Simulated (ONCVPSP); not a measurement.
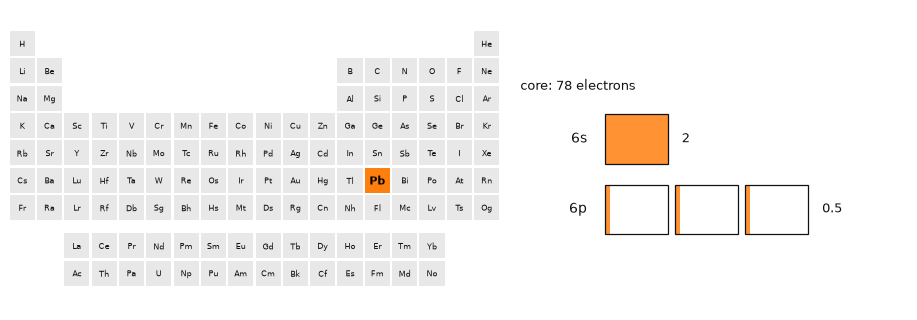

Figure 1. Left, the place of lead in the periodic table; right, the valence shells of the reference configuration: a box for each of the 2l + 1 orbitals, shaded by the share of the shell that is filled, with the electron count at the right. The shells are those of the unaltered input.

Pb: pseudopotential generation

- system: lead (Pb, Z = 82), core [Xe] 4f14 5d10, reference valence 6s2 6p0.5 (an ion of charge +1.5), valence charge 4. (This line and the method describe the unaltered input from which the odd one was made.)
- method: ONCV potential, LDA (Perdew-Zunger), scalar-relativistic, made with ONCVPSP 4.0.1

The input:
```
# ATOM AND REFERENCE CONFIGURATION
# atsym  z   nc   nv     iexc    psfile
  Pb 82.00   13    2        3      upf
#
#   n    l    f
    1    0    2.00
    2    0    2.00
    2    1    6.00
    3    0    2.00
    3    1    6.00
    3    2   10.00
    4    0    2.00
    4    1    6.00
    4    2   10.00
    4    3   14.00
    5    0    2.00
    5    1    6.00
    5    2   10.00
    6    0    2.00
    6    1    0.50
#
# PSEUDOPOTENTIAL AND OPTIMIZATION
# lmax
    1
#
#   l,   rc,      ep,       ncon, nbas, qcut
    0    1.85    0.00    3    7    2.70
    1    2.25    0.00    4    8    3.30
#
# LOCAL POTENTIAL
# lloc, lpopt,  rc(5),   dvloc0
    4    5    1.50    0.00
#
# VANDERBILT-KLEINMAN-BYLANDER PROJECTORs
# l, nproj, debl
    0    2    1.70
    1    1    1.00
#
# MODEL CORE CHARGE
# icmod, fcfact, rcfact
    0    0.00    0.00
#
# LOG DERIVATIVE ANALYSIS
# epsh1, epsh2, depsh
    5.00   -2.00    0.02
#
# OUTPUT GRID
# rlmax, drl
    6.00    0.01
#
# TEST CONFIGURATIONS
# ncnf
    4
# nvcnf
#   n    l    f
    2
    6    0    2.00
    6    1    2.00
#
    2
    6    0    2.00
    6    1    1.00
#
    2
    6    0    2.00
    6    1    0.00
#
    2
    6    0    0.00
    6    1    4.00
#
```

Run as:
```bash
oncvpsp.x < Pb.dat > Pb.out
```

The program's output (extracts):
```
ONCVPSP  (Optimized Norm-Conservinng Vanderbilt PSeudopotential)
scalar-relativistic version 4.0.1

ONCVPSP  (Optimized Norm-Conservinng Vanderbilt PSeudopotential)
scalar-relativistic version 4.0.1 03/01/2019

While it is not required under the terms of the GNU GPL, it is
suggested that you cite D. R. Hamann, Phys. Rev. B 88, 085117 (2013)
in any publication utilizing these pseudopotentials.

test_data: must have epsh2 > epsh1
ERROR: test_data found   1 ERROR; stopping
```

Outcome:

```
quantity                      value
 outcome     refused by the program
hardware  1 CPU thread, shared host
```

Diagnosis:

The input is odd on purpose: epsh1 and epsh2 swapped. The generator stopped with the message “test_data: must have epsh2 > epsh1”.

Timing: the ONCVPSP run behind this lasted 0.01 s of wall time on one thread (processor not recorded).
